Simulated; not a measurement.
# TiNbAs6: from a guess to a relaxed structure

Where does this trial cell of TiNbAs6 go when cell and atoms are let free?

Method: DFT PBE, scalar-relativistic, plane waves, PAW.

## Step 1: Starting point

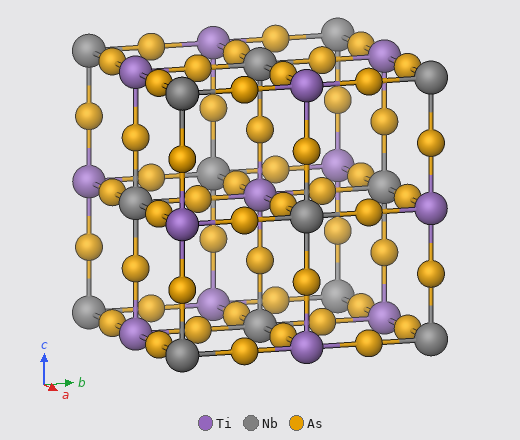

The starting structure, seen slightly off an axis (titanium purple, niobium grey, arsenic amber). Atoms on the faces are drawn again on the opposite ones. The cell drawn here is the conventional one.

Structure file:

```xyz
8
Lattice="0.0000 5.0420 5.0420 5.0420 0.0000 5.0420 5.0420 5.0420 0.0000" Properties=species:S:1:pos:R:3 pbc="T T T"
Ti    5.0420    5.0420    5.0420
Nb    0.0000    0.0000    0.0000
As    2.5210    5.0420    5.0420
As    7.5630    5.0420    5.0420
As    5.0420    2.5210    5.0420
As    5.0420    7.5630    5.0420
As    5.0420    5.0420    2.5210
As    5.0420    5.0420    7.5630
```

A structure generator made this guess: ordered mixture on the cation sites of rhenium trioxide (Fm-3m, No. 225). The dimensions are guesses.

## Step 2: A first look at the guess

Contents of input.yaml:

```yaml
crystal:
  lattice:
    - [0.0, 5.0420302, 5.0420302]
    - [5.0420302, 0.0, 5.0420302]
    - [5.0420302, 5.0420302, 0.0]
  atoms:
    - { symbol: Ti, position: [0.5, 0.5, 0.5] }
    - { symbol: Nb, position: [0.0, 0.0, 0.0] }
    - { symbol: As, position: [0.75, 0.25, 0.25] }
    - { symbol: As, position: [0.25, 0.75, 0.75] }
    - { symbol: As, position: [0.25, 0.75, 0.25] }
    - { symbol: As, position: [0.75, 0.25, 0.75] }
    - { symbol: As, position: [0.25, 0.25, 0.75] }
    - { symbol: As, position: [0.75, 0.75, 0.25] }
basis:
  ecutwfc: 420
kpoints:
  mp_grid: { grid: [4, 4, 4] }
hamiltonian:
  xc: pbe
scf:
  occupations: { method: gaussian, width: 0.1 }
  lower_state_search: "off"
output:
  forces: true
  stress: true
  eigenvalues: true
```

Launch:

```
$ dft run input.yaml --threads 1 --pin off --max-ram 2048MiB --backend cpu --events-out ev --progress --plain --runs-dir out
```

What it wrote (excerpt; [...] marks lines left out):

```text
Warning: RAYON_NUM_THREADS=1 ignored (pool sized by the plan → 1); use --threads N
[...]
Pseudopotentials: kind: paw
Pseudopotential: Ti, paw, valence charge 12, recommended cutoff 420 eV (normal), Ti.paw
Pseudopotential: Nb, paw, valence charge 13, recommended cutoff 420 eV (normal), Nb.paw
Pseudopotential: As, paw, valence charge 15, recommended cutoff 420 eV (normal), As.paw
Functional definition: PBE
[...]
Crystal: 8 atoms, lattice volume = 256.358 Å³
Basis set: ecut = 420 eV, 5029 PW (Γ), exchange–correlation on 96×96×96 points (8 copies of the dense FFT grid, shifted against one another)
Bands: 69, of which v1, the nominal top of the filled ones, is band 58 counted from 1 (57 counted from 0)
[...]
Entropy (-TS):   -0.048217 eV (-6.027 meV/atom)
Fermi energy:    5.420297 eV
[...]
--- Forces (eV/Å), atoms counted from 1 ---
  atom   1  Ti     0.00000000     0.00000000     0.00000000
  atom   2  Nb     0.00000000    -0.00000000     0.00000000
  atom   3  As     0.50125066     0.00000000     0.00000000
  atom   4  As    -0.50125066    -0.00000000    -0.00000000
  atom   5  As    -0.00000000     0.50125066    -0.00000000
  atom   6  As     0.00000000    -0.50125066    -0.00000000
  atom   7  As    -0.00000000     0.00000000     0.50125066
  atom   8  As    -0.00000000     0.00000000    -0.50125066
[...]
--- Stress (GPa, compression-positive) ---
       -2.503408       0.000000       0.000000
        0.000000      -2.503408       0.000000
        0.000000       0.000000      -2.503408
  P = ⅓ Tr σ = -2.5034 GPa (-25.034 kbar)
--- Band table (eV; the first three rows and the last of 8) ---
[...]
```

It took 8.6 s on 1 thread of Arm Neoverse V1, shared host; peak memory 0.55 GiB.

Read-out: pressure -2.5 GPa, largest force 0.50 eV/Å, gap on this mesh none (metal). A guess like this is first relaxed loosely on the coarse mesh.

(Continued in part 2 of 3.)
